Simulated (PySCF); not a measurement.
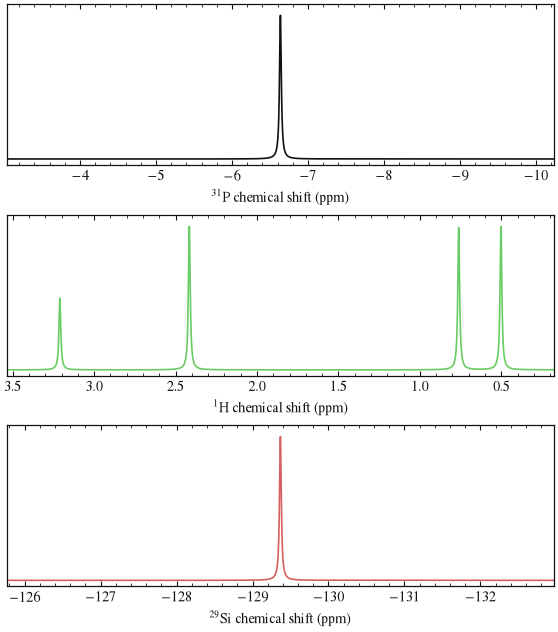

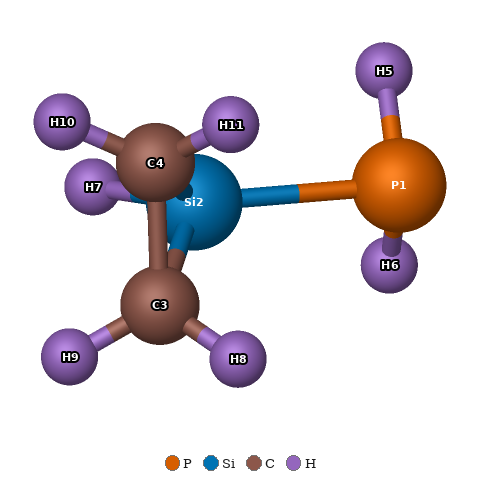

Spectrum and numbered structure of C₂H₇PSi, SMILES P[SiH]1CC1. GIAO shifts, PBE0/pcSseg-1 (IEF-PCM water) with PySCF, at a PBE0-D3(BJ)/def2-SVP geometry (no frequency check), against PH₃ for ³¹P, TMS for ¹H and TMS for ²⁹Si computed at the same level (³¹P: the usual scale starts at 85 % H₃PO₄ instead). fully decoupled, line heights follow the number of nuclei, widths are arbitrary (no quadrupolar broadening); values of one conformer, averaged over methyl-type rotors and exact or near symmetry.

**Where does the ³¹P line lie?**

At −6.6 ppm (P1).

**Which atoms give which ¹H line?**

```csv
δ (ppm),nuclei,atoms
3.21,1,H7
2.42,2,"H5, H6"
0.76,2,"H9, H10"
0.50,2,"H8, H11"
```

**Where does the ²⁹Si line lie?**

At −129.4 ppm (Si2).

Time and hardware: the PBE0/pcSseg-1 NMR shielding run behind this (11 atoms in its input) needed 19 s of wall time on one thread (processor not recorded).
